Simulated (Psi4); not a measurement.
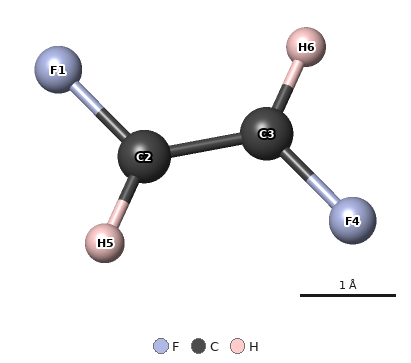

Fig. 1: The input geometry (ball-and-stick view, seen at a tilt; atoms are numbered from 1 in the order of the input).

Property calculation, with input and output: C$_{2}$H$_{2}$F$_{2}$

C$_{2}$H$_{2}$F$_{2}$, computed with PBE0/def2-TZVPP, RKS, dispersion D4 (Psi4 1.11).

The geometry was optimised with PBE0/def2-TZVP.

### Input (calc.in)
```
memory 3300 mb

molecule system {
  0 1
  F     -1.016484     0.003637    -1.437941
  C      0.070083     0.021728    -0.663164
  C     -0.045435    -0.035611     0.649744
  F      1.040843    -0.018705     1.424782
  H      1.007492     0.084536    -1.201238
  H     -0.983113    -0.098901     1.187331
  symmetry c1
}

set reference rks
set scf_type df
set dft_radial_points 99
set dft_spherical_points 590

e_tot, wfn = energy("pbe0-d4/def2-TZVPP", return_wfn=True)
oeprop(wfn, "DIPOLE", "MULLIKEN_CHARGES", "LOWDIN_CHARGES", "WIBERG_LOWDIN_INDICES")
```

Command:
```bash
psi4 -i calc.in -o calc.out -n 2
```

### What the program printed
```
Psi4 1.11 release

   => Loading Basis Set <=

    Name: DEF2-TZVPP
    Role: ORBITAL
    Keyword: BASIS

   => PBE0-D4(BJ,EEQ)ATM: Empirical Dispersion <=

        a1 =       0.400856
        a2 =       5.029288
       alp =      16.000000
        s6 =       1.000000
        s8 =       1.200655
        s9 =       1.000000
        ga =       3.000000
        gc =       2.000000
        wf =       6.000000

         ---------------------------------------------------------
                                   SCF
                              RKS Reference
                        2 Threads,   3147 MiB Core
         ---------------------------------------------------------

  ==> Geometry <==

    Molecular point group: c1
    Full point group: C1

    Geometry (in Angstrom), charge = 0, multiplicity = 1:

       Center              X                  Y                   Z               Mass
    ------------   -----------------  -----------------  -----------------  -----------------
         F           -1.028717991840     0.010937787562    -1.431300795360    18.998403162730
         C            0.057849008160     0.029028787562    -0.656523795360    12.000000000000
         C           -0.057668991840    -0.028310212438     0.656384204640    12.000000000000
         F            1.028609008160    -0.011404212438     1.431422204640    18.998403162730
         H            0.995258008160     0.091836787562    -1.194597795360     1.007825032230
         H           -0.995346991840    -0.091600212438     1.193971204640     1.007825032230

  Running in c1 symmetry.

  Rotational constants: A =      1.94042  B =      0.13518  C =      0.12638 [cm^-1]
  Rotational constants: A =  58172.18154  B =   4052.69699  C =   3788.74573 [MHz]
  Nuclear repulsion =  111.547467282602241

  Charge       = 0
  Multiplicity = 1
  Electrons    = 32
  Nalpha       = 16
  Nbeta        = 16

  ==> Algorithm <==

  SCF Algorithm Type is DF.
  DIIS enabled.
  MOM disabled.
  Fractional occupation disabled.
  Guess Type is SAD.
  Energy threshold   = 1.00e-06
  Density threshold  = 1.00e-06
  Integral threshold = 1.00e-12

  ==> Primary Basis <==

  Basis Set: DEF2-TZVPP
    Blend: DEF2-TZVPP
    Number of shells: 56
    Number of basis functions: 152
    Number of Cartesian functions: 174
    Spherical Harmonics?: true
    Max angular momentum: 3

  ==> DFT Potential <==

   => LibXC <=

    Version 7.1.2

   => Composite Functional: PBE0-D4BJEEQATM <=

    PBE0-d4bjeeqatm Hyb-GGA Exchange-Correlation Functional

    Deriv               =              1
    GGA                 =           TRUE
    Meta                =          FALSE

    Exchange Hybrid     =           TRUE
    MP2 Hybrid          =          FALSE

   => Exchange Functionals <=

    0.7500   Perdew, Burke & Ernzerhof

   => Exact (HF) Exchange <=

    0.2500               HF

   => Correlation Functionals <=

    1.0000   Perdew, Burke & Ernzerhof

   => LibXC Density Thresholds  <==

    XC_HYB_GGA_XC_PBEH:  1.00E-15

   => Molecular Quadrature <=

    Radial Scheme          =       TREUTLER
    Pruning Scheme         =           NONE
    Nuclear Scheme         =       TREUTLER

    Blocking Scheme        =         OCTREE
    BS radius alpha        =              1
    Pruning alpha          =              1
    Radial Points          =             99
    Spherical Points       =            590
    Total Points           =         336206
    Total Blocks           =           2463
    Max Points             =            256
    Max Functions          =            148
    Weights Tolerance      =       1.00E-15

   => Loading Basis Set <=

    Name: (DEF2-TZVPP AUX)
    Role: JKFIT
    Keyword: DF_BASIS_SCF

  ==> Integral Setup <==

  DFHelper Memory: AOs need 0.062 GiB; user supplied 1.166 GiB.
  SCF_SUBTYPE=INCORE selected. In-core MEM_DF algorithm will be used.
  Using in-core AOs.

  ==> MemDFJK: Density-Fitted J/K Matrices <==

    J tasked:                   Yes
    K tasked:                   Yes
    wK tasked:                   No
    Memory [MiB]:              1194
    Algorithm:                 Core
    Schwarz Cutoff:           1E-12
    Mask sparsity (%):       3.4886
    Fitting Condition:        1E-10

   => Auxiliary Basis Set <=

  Basis Set: (DEF2-TZVPP AUX)
    Blend: DEF2-UNIVERSAL-JKFIT
    Number of shells: 112
    Number of basis functions: 340
    Number of Cartesian functions: 404
    Spherical Harmonics?: true
    Max angular momentum: 4

  Cached 100.0% of DFT collocation blocks in 1.139 [GiB].

  Minimum eigenvalue in the overlap matrix is 1.4804690701E-04.
  Reciprocal condition number of the overlap matrix is 2.1587894219E-05.
    Using symmetric orthogonalization.

  ==> Pre-Iterations <==

  SCF Guess: Superposition of Atomic Densities via on-the-fly atomic UHF (no occupation information).

   -------------------------
    Irrep   Nso     Nmo
   -------------------------
     A        152     152
   -------------------------
    Total     152     152
   -------------------------

  ==> Iterations <==

                           Total Energy        Delta E     RMS |[F,P]|

   @DF-RKS iter SAD:  -276.44498137423835   -2.76445e+02   0.00000e+00
   @DF-RKS iter   1:  -276.77750337650451   -3.32522e-01   3.27070e-03 DIIS/ADIIS
   @DF-RKS iter   2:  -276.80938704117017   -3.18837e-02   2.68241e-03 DIIS/ADIIS
   @DF-RKS iter   3:  -276.88875770432867   -7.93707e-02   4.00863e-04 DIIS/ADIIS
   @DF-RKS iter   4:  -276.88969064957274   -9.32945e-04   1.87728e-04 DIIS/ADIIS
   @DF-RKS iter   5:  -276.88991773512095   -2.27086e-04   2.24635e-05 DIIS
   @DF-RKS iter   6:  -276.88992112912450   -3.39400e-06   1.34392e-06 DIIS
   @DF-RKS iter   7:  -276.88992114889220   -1.97677e-08   2.54419e-07 DIIS
  Energy and wave function converged.

  ==> Post-Iterations <==

   Electrons on quadrature grid:
      Ntotal   =   31.9999999433 ; deviation = -5.668e-08

    Orbital Energies [Eh]
    ---------------------

    Doubly Occupied:

       1A    -24.795587     2A    -24.795546     3A    -10.313522
       4A    -10.312491     5A     -1.276828     6A     -1.272605
       7A     -0.808594     8A     -0.653561     9A     -0.581052
      10A     -0.568166    11A     -0.509721    12A     -0.508782
      13A     -0.482783    14A     -0.437097    15A     -0.394971
      16A     -0.277792

    Virtual:

      17A      0.009957    18A      0.055544    19A      0.087423
      20A      0.097565    21A      0.133826    22A      0.209422
      23A      0.225685    24A      0.238031    25A      0.287635
      26A      0.296283    27A      0.319932    28A      0.342905
      29A      0.370781    30A      0.418815    31A      0.488915
      32A      0.518450    33A      0.525436    34A      0.544687
      35A      0.612404    36A      0.649765    37A      0.651121
      38A      0.710461    39A      0.722388    40A      0.739087
      41A      0.757520    42A      0.855388    43A      0.876216
      44A      0.938297    45A      0.965773    46A      0.973670
      47A      0.997863    48A      1.029464    49A      1.075884
      50A      1.099184    51A      1.204488    52A      1.227086
      53A      1.376006    54A      1.377460    55A      1.392558
      56A      1.398243    57A      1.460792    58A      1.556153
      59A      1.587906    60A      1.665226    61A      1.829505
      62A      1.882839    63A      1.961599    64A      1.970607
      65A      2.112416    66A      2.120738    67A      2.141073
      68A      2.226719    69A      2.259542    70A      2.314277
      71A      2.355300    72A      2.445469    73A      2.496952
      74A      2.501078    75A      2.569446    76A      2.643543
      77A      2.756468    78A      2.786695    79A      2.791154
      80A      2.852205    81A      2.873344    82A      2.902437
      83A      2.907810    84A      2.977641    85A      3.024999
      86A      3.074796    87A      3.090887    88A      3.131772
      89A      3.188318    90A      3.258118    91A      3.297765
      92A      3.319427    93A      3.320567    94A      3.321023
      95A      3.347404    96A      3.517190    97A      3.519373
      98A      3.658376    99A      3.670825   100A      3.697875
     101A      3.754859   102A      3.798414   103A      3.827746
     104A      3.923615   105A      3.923882   106A      3.936766
     107A      4.049319   108A      4.058356   109A      4.098048
     110A      4.307836   111A      4.361249   112A      4.417216
     113A      4.498008   114A      4.522316   115A      4.768179
     116A      4.775981   117A      4.833661   118A      4.850538
     119A      5.102310   120A      5.196650   121A      5.240345
     122A      5.434694   123A      5.493387   124A      5.756008
     125A      6.874518   126A      6.874917   127A      6.880022
     128A      6.882632   129A      6.990847   130A      6.990918
     131A      7.055468   132A      7.071433   133A      7.244878
     134A      7.293641   135A      7.321358   136A      7.368520
     137A      7.595246   138A      7.876796   139A      8.347351
     140A      8.366503   141A      8.446213   142A      8.521678
     143A      8.766419   144A      8.778612   145A      8.933985
     146A      8.954454   147A      9.001961   148A      9.062932
     149A     22.726155   150A     23.429738   151A     57.238910
     152A     57.314493

    Final Occupation by Irrep:
              A
    DOCC [    16 ]
    NA   [    16 ]
    NB   [    16 ]

  @DF-RKS Final Energy:  -276.88992114889220

   => Energetics <=

    Nuclear Repulsion Energy =            111.5474672826022413
    One-Electron Energy =                -603.4678471498124281
    Two-Electron Energy =                 239.4710613366974030
    DFT Exchange-Correlation Energy =     -24.4385819181991053
    Empirical Dispersion Energy =          -0.0020207001803156
    VV10 Nonlocal Energy =                  0.0000000000000000
    Total Energy =                       -276.8899211488921992

Computation Completed

Properties will be evaluated at   0.000000,   0.000000,   0.000000 [a0]

Properties computed using the SCF density matrix

 Multipole Moments:

 ------------------------------------------------------------------------------------
     Multipole            Electronic (a.u.)      Nuclear  (a.u.)        Total (a.u.)
 ------------------------------------------------------------------------------------

 L = 1.  Multiply by 2.5417464519 to convert [e a0] to [Debye]
 Dipole X            :          0.0002207            0.0000194            0.0002401
 Dipole Y            :         -0.0005931            0.0006618            0.0000687
 Dipole Z            :          0.0006911           -0.0007019           -0.0000109
 Magnitude           :                                                    0.0002500

 ------------------------------------------------------------------------------------

	total time  =         53 seconds =       0.88 minutes

Properties will be evaluated at   0.000000,   0.000000,   0.000000 [a0]
OEProp: No title given, name of density matrix used for the following properties is 'SCF density'

 Multipole Moments:

 ------------------------------------------------------------------------------------
     Multipole            Electronic (a.u.)      Nuclear  (a.u.)        Total (a.u.)
 ------------------------------------------------------------------------------------

 L = 1.  Multiply by 2.5417464519 to convert [e a0] to [Debye]
 Dipole X            :          0.0002207            0.0000194            0.0002401
 Dipole Y            :         -0.0005931            0.0006618            0.0000687
 Dipole Z            :          0.0006911           -0.0007019           -0.0000109
 Magnitude           :                                                    0.0002500

 ------------------------------------------------------------------------------------
  Mulliken Charges: (a.u.)
   Center  Symbol    Alpha    Beta     Spin     Total
       1     F     4.59038  4.59038  0.00000 -0.18077
       2     C     2.95951  2.95951  0.00000  0.08098
       3     C     2.95949  2.95949  0.00000  0.08102
       4     F     4.59036  4.59036  0.00000 -0.18072
       5     H     0.45012  0.45012  0.00000  0.09975
       6     H     0.45013  0.45013  0.00000  0.09973

   Total alpha = 16.00000, Total beta = 16.00000, Total charge =  0.00000

  Lowdin Charges: (a.u.)
   Center  Symbol    Alpha    Beta     Spin     Total
       1     F     4.40602  4.40602  0.00000  0.18795
       2     C     3.09464  3.09464  0.00000 -0.18928
       3     C     3.09470  3.09470  0.00000 -0.18940
       4     F     4.40596  4.40596  0.00000  0.18809
       5     H     0.49935  0.49935  0.00000  0.00130
       6     H     0.49934  0.49934  0.00000  0.00133

  Total alpha = 16.00000, Total beta = 16.00000, Total charge =  0.00000

  Wiberg Bond Indices using Orthogonal Lowdin Orbitals:

  Irrep: 1 Size: 6 x 6

                 1                   2                   3                   4                   5

    1     0.00000000000000     1.73394515720522     0.18498118275026     0.01955812223750     0.07748852986993
    2     1.73394515720522     0.00000000000000     2.00087742145301     0.18494151911177     0.96103355149919
    3     0.18498118275026     2.00087742145301     0.00000000000000     1.73422998714132     0.18116914357716
    4     0.01955812223750     0.18494151911177     1.73422998714132     0.00000000000000     0.01104193117710
    5     0.07748852986993     0.96103355149919     0.18116914357716     0.01104193117710     0.00000000000000
    6     0.01105315013535     0.18122024995313     0.96097961332956     0.07748239937124     0.01472557598567

                 6

    1     0.01105315013535
    2     0.18122024995313
    3     0.96097961332956
    4     0.07748239937124
    5     0.01472557598567
    6     0.00000000000000

  Atomic Valences:

 #  #
 Irrep: 1
      1:    2.027026142198260
      2:    5.062017899222326
      3:    5.062237348251299
      4:    2.027253959038937
      5:    1.245458732109052
      6:    1.245460988774946

    Psi4 run time: 0:00:53.93
```

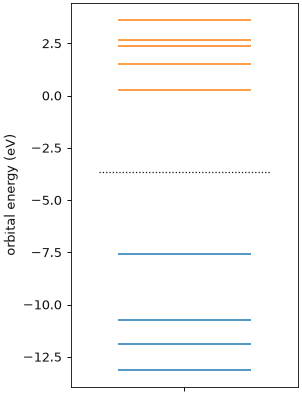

Fig. 2: Orbital energies near the frontier; the dotted line parts filled from empty levels, and levels within 0.02 eV of each other stand side by side. Highest filled −7.56 eV, lowest empty 0.27 eV, 7.83 eV apart.

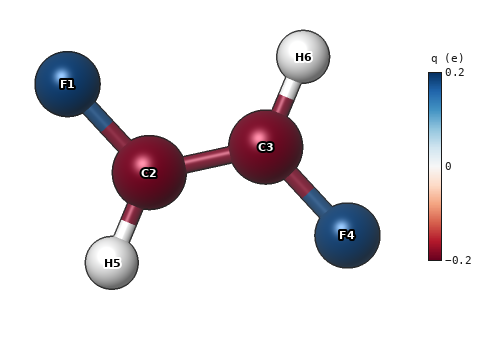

Fig. 3: Löwdin charges, as the colour of each atom (ball-and-stick view, seen on its broad side; atoms are numbered from 1 in the order of the input). By element: F +0.19, C −0.19 and H 0.00 e.

### Summary

- outcome: converged
- total energy: −276.889921 hartree
- dispersion energy: −0.002021 hartree
- basis functions: 152
- HOMO: −7.56 eV
- LUMO: 0.27 eV
- dipole moment: 0.00 D
- hardware: 2 threads of AMD EPYC (Zen 3), 189 GiB of memory available, shared host
- wall time: 58 s (CPU time 90 s)
- peak memory: 1.5 GiB
